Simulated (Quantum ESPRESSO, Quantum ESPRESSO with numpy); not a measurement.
# Ba2SeO (invented, CuAu-ordered zincblende type): polar coupling, polarons and model mobilities

Estimate the carrier mobilities of Ba2SeO (invented, CuAu-ordered zincblende type) from masses, dielectric constants, phonons and deformation potentials. The cell was relaxed beforehand at this level; its volume lies 16.2 % under that of the starting entry.

Method: DFT PBE, scalar-relativistic, plane waves, GBRV ultrasoft pseudopotentials, in Quantum ESPRESSO 7.5.

## (1) Set-up

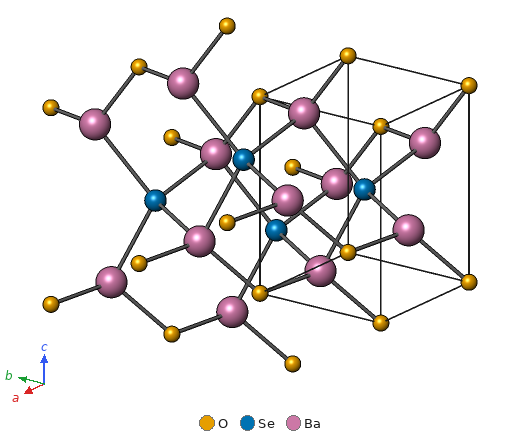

Start, viewed from a free direction; oxygen orange, selenium blue, barium pink. 2×2×1 cells are drawn. Some periodic images of atoms are drawn too.

## (2) Ground state

The self-consistent density of the unstrained cell, on which its band runs build.

File scf.in:

```
&CONTROL
  calculation = 'scf'
  prefix      = 'x'
  outdir      = './tmp'
  pseudo_dir  = './pseudo'
  tprnfor     = .true.
  tstress     = .true.
/
&SYSTEM
  ibrav       = 0
  nat         = 4
  ntyp        = 3
  ecutwfc     = 45.0
  ecutrho     = 270.0
  occupations = 'fixed'
  nbnd        = 18
/
&ELECTRONS
  conv_thr         = 1.0d-12
  mixing_beta      = 0.7
  electron_maxstep = 100
/
ATOMIC_SPECIES
 O      15.9990  O.upf
 Se     78.9710  Se.upf
 Ba    137.3270  Ba.upf
CELL_PARAMETERS angstrom
     4.685353978    0.000000000    0.000000000
     0.000000000    4.685353978    0.000000000
     0.000000000    0.000000000    6.542255405
ATOMIC_POSITIONS crystal
 O      0.000000000   0.000000000   0.000000000
 Se     0.500000000   0.500000000   0.500000000
 Ba     0.000000000   0.500000000   0.188431435
 Ba     0.500000000   0.000000000   0.811568565
K_POINTS automatic
 6 6 4 0 0 0
```

Command:

```bash
OMP_NUM_THREADS=1 mpirun -n 4 pw.x -nk 4 -in scf.in > scf.out
```

Output:

```text
Program PWSCF v.7.5

     This program is part of the open-source Quantum ESPRESSO suite
     for quantum simulation of materials; please cite
         "P. Giannozzi et al., J. Phys.:Condens. Matter 21 395502 (2009);
         "P. Giannozzi et al., J. Phys.:Condens. Matter 29 465901 (2017);
         "P. Giannozzi et al., J. Chem. Phys. 152 154105 (2020);
     in publications or presentations arising from this work. More details at

     Message from routine setup:
[...]
Computing stress (Cartesian axis) and pressure

     negative rho (up, down):  1.703E-01 0.000E+00
          total   stress  (Ry/bohr**3)                   (kbar)     P=        0.14
   0.00000091   0.00000000   0.00000000            0.13        0.00        0.00
   0.00000000   0.00000091   0.00000000            0.00        0.13        0.00
   0.00000000   0.00000000   0.00000103            0.00        0.00        0.15

     Writing all to output data dir ./tmp/x.save/ :
     XML data file, charge density, pseudopotentials, collected wavefunctions

   JOB DONE.
[key lines of the parts left out:]
!    total energy              =    -216.92213104 Ry
convergence has been achieved in  16 iterations
```

It took 35 s on 4 MPI ranks of Arm Neoverse V1, shared host; peak memory 0.22 GiB; 2.3 min of CPU time.

Numbers from this step:

```
free energy                  : -2951.3759 eV
energy per atom              : -737.8440 eV
volume per atom              : 35.90 Å³
pressure                     : 0.01367 GPa
gap on the ground-state mesh : 1.832 eV
```

At this level the gap is 1.83 eV on the k-mesh of the self-consistent run, which can miss the band edges.

## (3) Curvature at the band edges

The curvature is taken from levels at small steps around each extremum, in 13 directions and at two step lengths.

File bands.in:

```
&CONTROL
  verbosity = 'high'
  calculation = 'bands'
  prefix      = 'x'
  outdir      = './tmp'
  pseudo_dir  = './pseudo'
/
&SYSTEM
  nbnd = 26
  ibrav       = 0
  nat         = 4
  ntyp        = 3
  ecutwfc     = 45.0
  ecutrho     = 270.0
  occupations = 'fixed'
/
&ELECTRONS
  diago_full_acc = .true.
  diago_thr_init = 1.0d-9
  conv_thr         = 1.0d-12
  mixing_beta      = 0.7
  electron_maxstep = 100
/
ATOMIC_SPECIES
 O      15.9990  O.upf
 Se     78.9710  Se.upf
 Ba    137.3270  Ba.upf
CELL_PARAMETERS angstrom
     4.685353978    0.000000000    0.000000000
     0.000000000    4.685353978    0.000000000
     0.000000000    0.000000000    6.542255405
ATOMIC_POSITIONS crystal
 O      0.000000000   0.000000000   0.000000000
 Se     0.500000000   0.500000000   0.500000000
 Ba     0.000000000   0.500000000   0.188431435
 Ba     0.500000000   0.000000000   0.811568565
K_POINTS crystal
 159
   0.000000000  0.000000000  0.000000000 1
   0.005965578  0.000000000  0.000000000 1
   0.000000000  0.005965578  0.000000000 1
   0.000000000  0.000000000  0.008329858 1
   0.004218301  0.004218301  0.000000000 1
   0.004218301 -0.004218301  0.000000000 1
   0.004218301  0.000000000  0.005890099 1
   0.004218301  0.000000000 -0.005890099 1
      [... 151 more points cut here ...]
```

Command:

```bash
OMP_NUM_THREADS=1 mpirun -n 4 pw.x -nk 4 -in bands.in > bands.out
```

Output:

```text
[banner, memory and clock lines left out]
Program PWSCF v.7.5

     Atomic positions and unit cell read from directory:
     ./tmp/x.save/

     Message from routine setup:
     using ibrav=0 with symmetry is DISCOURAGED, use correct ibrav instead

     G-vector sticks info

     bravais-lattice index     =            0
     lattice parameter (alat)  =       8.8540  a.u.
     unit-cell volume          =     969.1900 (a.u.)^3
     number of atoms/cell      =            4
     number of atomic types    =            3
     number of electrons       =        32.00
[...]
k = 0.0060 0.0000 0.0000 (  4911 PWs)   bands (ev):

[...]
11.4908  12.0152

          k = 0.0000 0.0060 0.0000 (  4911 PWs)   bands (ev):

[...]
11.4908  12.0156

          k = 0.0000 0.0000 0.0060 (  4911 PWs)   bands (ev):

[...]
11.4901  12.0161

     [... levels at further points cut ...]
          k = 0.4558-0.5344-0.0344 (  4934 PWs)   bands (ev):

[...]
-5.8690  -5.2223   3.1761   3.1915   4.0807   4.1959   4.2147   4.4481
     7.6364   8.1568   8.8309   8.8661  10.7151  10.8290  10.9954  11.7690
    11.7747  12.2538

     XML data file, pseudopotentials, collected wavefunctions
```

The job ended after 94 s (4 MPI ranks; peak memory 0.17 GiB; 6.3 min of CPU time).

Numbers from this step:

```yaml
gap: 1.832 eV
least_direct_gap_at_the_extrema: 1.832 eV
```

Principal masses from central differences at 0.008 and 0.03 1/Å; none where several bands meet, where no mass tensor could be fitted or where the gap at the point is too small for a parabola; 0.04 and 0.08 1/Å away from Γ, extrapolated to zero step, since the plane-wave count jumps with k; further search points (duplicates, points on the flank of a listed extremum, points without a mass tensor) are left out. Band extrema:

```csv
band,point,k1,k2,k3,valleys in the zone,degeneracy,E - E_VBM (eV),direct gap there (eV),m1 (m_e),m2 (m_e),m3 (m_e),DOS mass of one valley (m_e),conductivity mass (m_e),non-parabolicity (1/eV)
conduction,Γ,0,0,0,1,1,1.832,1.832,0.319,0.476,0.476,0.416,0.409,-
valence,Γ,0,0,0,1,2,0,1.832,-,-,-,-,-,-
```

The refined gap is 1.832 eV, within a few meV of the value on the ground-state mesh. Spin–orbit coupling is left out, and with these heavy atoms it can move the edges and change the masses.

## (4) Deformation potentials

Levels of different cells share no zero. Differences between bands need none; single edges are taken against the potential at the nuclei and a deep semicore band.

This step: DFT PBE, scalar-relativistic, plane waves, GBRV ultrasoft pseudopotentials (Quantum ESPRESSO with numpy post-processing).

This step gave:

* modulus for uniform scaling (Voigt): 34.1 GPa
* conduction volume potential: 1.424 eV, from the deepest semicore band
* valence volume potential: 2.576 eV, from the deepest semicore band
* longitudinal constants: 47.7, 47.7, 32 GPa, along x, y and z of the run's Cartesian frame, ions relaxed
* effective acoustic potentials: 1.4, 2.89 eV, electrons and holes, as the scattering model takes them: the volume part, with a shear part where a uniaxial potential or b and d were obtained; below cubic symmetry the r.m.s. over the strain directions that were run, each counted once
* bulk modulus: 31.9 GPa
* volume deformation potential of the gap: -1.152 eV, dE_gap/dlnV
* pressure coefficient of the gap: 95 meV/GPa

Central differences at +-0.01; hydro per unit volume strain; mean over a degenerate set; potential at the nuclei: smooth potential under a Gaussian of 0.2 Å, mean over atoms; neither reference gives absolute potentials. Deformation, by row:

```csv
strain,band,point,kx (Å⁻¹),ky (Å⁻¹),kz (Å⁻¹),"dE/d(strain), from the electrostatic potential at the nuclei (eV)",the same from the deepest semicore band (eV),lowest branch less the mean (eV),highest branch less the mean (eV)
hydro,conduction,Γ,0,0,0,0.556,1.424,-,-
hydro,valence,Γ,0,0,0,1.708,2.576,0,0
xx,conduction,Γ,0,0,0,0.958,1.915,-,-
xx,valence,Γ,0,0,0,1.288,2.245,-0.847,0.847
zz,conduction,Γ,0,0,0,-0.249,0.526,-,-
zz,valence,Γ,0,0,0,2.54,3.316,0,0
```

One per cent more volume, by uniform scaling, moves the gap of 1.83 eV by -12 meV.

## (5) Zone-centre phonons and dielectric response

Polar scattering is set by the two dielectric constants and the longitudinal optical modes, which linear response at the zone centre gives.

This step: DFT PBE, scalar-relativistic, plane waves, GBRV ultrasoft pseudopotentials (Quantum ESPRESSO 7.5).

File ph.in:

```
phonons
&INPUTPH
  prefix = 'x'
  outdir = './tmp'
  fildyn = 'g.dyn'
  tr2_ph = 1.0d-16
  epsil  = .true.
/
0.000000000 0.000000000 0.000000000
```

scf.in is that of step 2.

Command:

```bash
OMP_NUM_THREADS=1 mpirun -n 4 ph.x -nk 4 -in ph.in > ph.out
```

Output:

```text
[banner, memory and clock lines left out]
Program PHONON v.7.5

     ./tmp/x.save/

     IMPORTANT: XC functional enforced from input :
     Exchange-correlation= PBE
                           (   1   4   3   4   0   0   0)
     Any further DFT definition will be discarded
     Please, verify this is what you really want

     G-vector sticks info

     negative rho (up, down):  1.703E-01 0.000E+00
     Reading collected, re-writing distributed wavefunctions in ./tmp/

     Number and degeneracy of irreps per q-point
[...]
**************************************************************************

     Mode symmetry, D_2d (-42m) point group:

     freq (   1-   2) =          2.4  [cm-1]   --> E    X_5  W_3   I+R
     freq (   3-   3) =          2.9  [cm-1]   --> B_2  X_3  W_2   I+R
     freq (   4-   5) =         62.5  [cm-1]   --> E    X_5  W_3   I+R
     freq (   6-   6) =        118.1  [cm-1]   --> A_1  X_1  W_1   R
     freq (   7-   8) =        134.0  [cm-1]   --> E    X_5  W_3   I+R
     freq (   9-   9) =        145.9  [cm-1]   --> B_2  X_3  W_2   I+R
     freq (  10-  11) =        192.1  [cm-1]   --> E    X_5  W_3   I+R
     freq (  12-  12) =        282.4  [cm-1]   --> B_2  X_3  W_2   I+R
```

The job ended after 15 min (4 MPI ranks; peak memory 0.18 GiB).

ε∞:

```
4.15 0.00 0.00
0.00 4.15 0.00
0.00 0.00 4.45
```

Born charge (rows field, columns displacement), before the sum rule (e), principal values of the symmetric part by kind of site:

```csv
atom,atoms with these values,low,middle,high,mean
O1,1,-2.57,-2.57,-2.26,-2.46
Se2,1,-2.55,-1.97,-1.97,-2.16
Ba3,2,1.95,2.40,2.59,2.31
```

In full for Se2:

```
-1.97  0.00  0.00
 0.00 -1.97  0.00
 0.00  0.00 -2.55
```

Normalised displacements of the dynamical-matrix file; no sum rule. Modes at Γ, with each element's share of the kinetic energy:

```csv
mode,frequency (cm⁻¹),symmetry,O %,Se %,Ba %
1,2.4,E X_5 W_3 I+R,4,22,74
2,2.4,E X_5 W_3 I+R,4,22,74
3,2.9,B_2 X_3 W_2 I+R,4,21,74
4,62.5,E X_5 W_3 I+R,3,27,71
5,62.5,E X_5 W_3 I+R,3,27,71
6,118.1,A_1 X_1 W_1 R,0,0,100
7,134.0,E X_5 W_3 I+R,3,50,47
8,134.0,E X_5 W_3 I+R,3,50,47
9,145.9,B_2 X_3 W_2 I+R,0,76,23
10,192.1,E X_5 W_3 I+R,90,1,9
11,192.1,E X_5 W_3 I+R,90,1,9
12,282.4,B_2 X_3 W_2 I+R,95,2,2
```

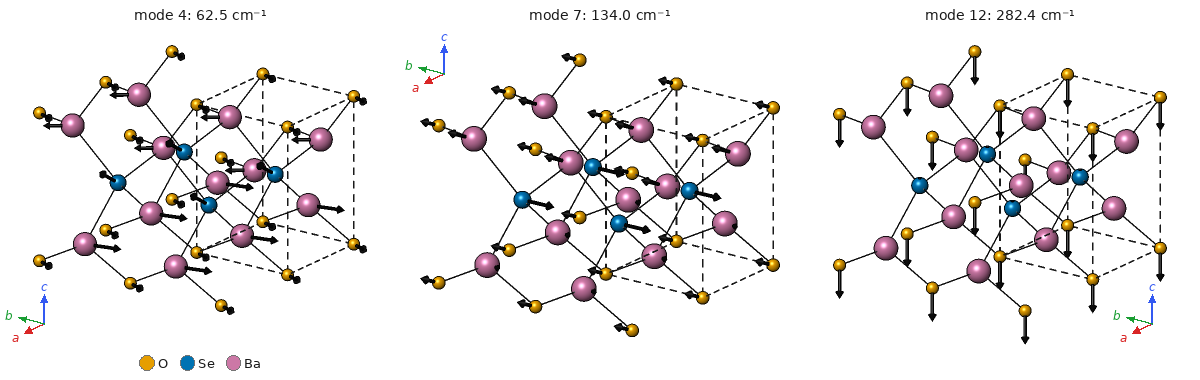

Displacement patterns of modes 4, 7 and 12 at Γ; arrows are exaggerated. 2×2×1 cells are drawn. Some periodic images of atoms are drawn too.

## (6) Modes, infrared intensities and the static constant

The dynamical matrix is diagonalised with the sum rule, and the modes' dipoles give the ionic part of the static constant.

File dynmat.in:

```
&INPUT
  fildyn = 'g.dyn'
  asr    = 'simple'
  fileig = 'dynmat.eig'
  lperm  = .true.
/
```

Command:

```bash
dynmat.x -in dynmat.in > dynmat.out
```

Output:

```text
[banner, memory and clock lines left out]
Program DYNMAT v.7.5

     Reading Dynamical Matrix from file g.dyn
     ...Force constants read
     ...epsilon and Z* read
     A direction for q was not specified:TO-LO splitting will be absent

     Polarizability (A^3 units)
     multiply by 0.479921 for Clausius-Mossotti correction
        35.995402    0.000000    0.000000
        -0.000000   35.995402    0.000000
         0.000000    0.000000   39.475561

     IR activities are in (D/A)^2/amu units

# mode   [cm-1]    [THz]      IR
    1     -0.00   -0.0000    0.0000
[...]
freq (    8) =       4.016397 [THz] =     133.972584 [cm-1]
[...]
freq (    9) =       4.374303 [THz] =     145.911055 [cm-1]
[...]
freq (   10) =       5.753045 [THz] =     191.900931 [cm-1]
[...]
freq (   11) =       5.753045 [THz] =     191.900931 [cm-1]
[...]
freq (   12) =       8.465250 [THz] =     282.370348 [cm-1]
[...]
( -0.000000   0.000000    -0.000000   0.000000     0.037956   0.000000   )
 (  0.000000   0.000000     0.000000   0.000000     0.037956   0.000000   )
 **************************************************************************
```

The job ended after 0.46 s (1 thread; peak memory 0.14 GiB).

Unit eigenvectors of the mass-weighted matrix after the sum rule; no LO-TO term. Modes at Γ, with each element's share of the kinetic energy:

```csv
mode,frequency (cm⁻¹),symmetry,O %,Se %,Ba %
1,0.0,E X_5 W_3 I+R,4,21,74
2,0.0,E X_5 W_3 I+R,4,21,74
3,0.0,B_2 X_3 W_2 I+R,4,21,74
4,62.5,E X_5 W_3 I+R,3,27,70
5,62.5,E X_5 W_3 I+R,3,27,70
6,118.1,A_1 X_1 W_1 R,0,0,100
7,134.0,E X_5 W_3 I+R,3,50,47
8,134.0,E X_5 W_3 I+R,3,50,47
9,145.9,B_2 X_3 W_2 I+R,0,76,23
10,191.9,E X_5 W_3 I+R,90,1,9
11,191.9,E X_5 W_3 I+R,90,1,9
12,282.4,B_2 X_3 W_2 I+R,95,2,2
```

Each mode apart, no LO-TO term. Infrared lines, with heights relative to the strongest:

```csv
position (cm⁻¹),lines merged,label,"IR intensity, relative"
62,2,E X_5 W_3 I+R,2.4
118,1,A_1 X_1 W_1 R,0.0
134,2,E X_5 W_3 I+R,2.6
146,1,B_2 X_3 W_2 I+R,18
192,2,E X_5 W_3 I+R,100
282,1,B_2 X_3 W_2 I+R,30
```

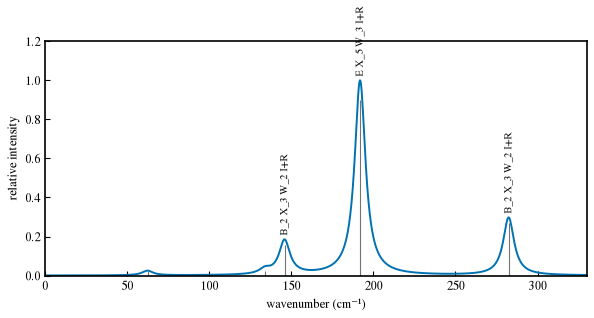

The infrared spectrum, broadened with Lorentzians of width 8 cm⁻¹; bars mark the lines.

ε₀ (ions relaxed, fixed cell):

```
10.24  0.00  0.00
 0.00 10.24  0.00
 0.00  0.00  8.66
```

## (7) Zone-centre modes with the field of longitudinal waves

File dynmat.in:

```
&INPUT
  fildyn = 'g.dyn'
  asr    = 'simple'
  fileig = 'dynmat.eig'
  q(1)   = 1.0
  q(2)   = 0.0
  q(3)   = 0.0
/
```

Command:

```bash
dynmat.x -in dynmat.in > dynmat.out
```

Output:

```text
[banner, memory and clock lines left out]
Program DYNMAT v.7.5

     Reading Dynamical Matrix from file g.dyn
     ...Force constants read
     ...epsilon and Z* read

     Polarizability (A^3 units)
     multiply by 0.479921 for Clausius-Mossotti correction
        35.995402    0.000000    0.000000
        -0.000000   35.995402    0.000000
         0.000000    0.000000   39.475561

     IR activities are in (D/A)^2/amu units

# mode   [cm-1]    [THz]      IR
    1     -0.00   -0.0000    0.0000
    2      0.00    0.0000    0.0000
    3      0.00    0.0000    0.0000
[...]
freq (    8) =       4.053816 [THz] =     135.220758 [cm-1]
[...]
freq (    9) =       4.374303 [THz] =     145.911055 [cm-1]
[...]
freq (   10) =       5.753045 [THz] =     191.900931 [cm-1]
[...]
freq (   11) =       8.465250 [THz] =     282.370348 [cm-1]
[...]
freq (   12) =       8.503570 [THz] =     283.648577 [cm-1]
[...]
( -0.083339   0.000000     0.000000   0.000000     0.000000   0.000000   )
 ( -0.098493   0.000000    -0.000000   0.000000     0.000000   0.000000   )
 **************************************************************************
```

Wall time 0.46 s (1 thread); peak memory 0.14 GiB.

## (8) Zone-centre modes with the field of longitudinal waves

File dynmat.in:

```
&INPUT
  fildyn = 'g.dyn'
  asr    = 'simple'
  fileig = 'dynmat.eig'
  q(1)   = 0.0
  q(2)   = 0.0
  q(3)   = 1.0
/
```

Command:

```bash
dynmat.x -in dynmat.in > dynmat.out
```

Output:

```text
[banner, memory and clock lines left out]
Program DYNMAT v.7.5

     Reading Dynamical Matrix from file g.dyn
     ...Force constants read
     ...epsilon and Z* read

     Polarizability (A^3 units)
     multiply by 0.479921 for Clausius-Mossotti correction
        35.995402    0.000000    0.000000
        -0.000000   35.995402    0.000000
         0.000000    0.000000   39.475561

     IR activities are in (D/A)^2/amu units

# mode   [cm-1]    [THz]      IR
    1     -0.00   -0.0000    0.0000
    2     -0.00   -0.0000    0.0000
    3     -0.00   -0.0000    0.0000
[...]
freq (    8) =       4.016397 [THz] =     133.972584 [cm-1]
[...]
freq (    9) =       5.250257 [THz] =     175.129730 [cm-1]
[...]
freq (   10) =       5.753045 [THz] =     191.900931 [cm-1]
[...]
freq (   11) =       5.753045 [THz] =     191.900931 [cm-1]
[...]
freq (   12) =       9.833341 [THz] =     328.004962 [cm-1]
[...]
(  0.000000   0.000000     0.000000   0.000000     0.066420   0.000000   )
 ( -0.000000   0.000000    -0.000000   0.000000     0.066420   0.000000   )
 **************************************************************************
```

The job ended after 0.46 s (1 thread; peak memory 0.14 GiB).

[end of part 1 of 2]

[Launcher and loader lines and one remark on files are left out of these logs.]

[Logs are printed without paths, hosts, clocks, repeated set-up lines and the standing remarks that a program may print on its own settings, such as how far it seeks lower states.]

[Hosts, paths, dates, database ids (printed as entryN), source tags and the programs' standing remarks are cut or masked in the printed files.]
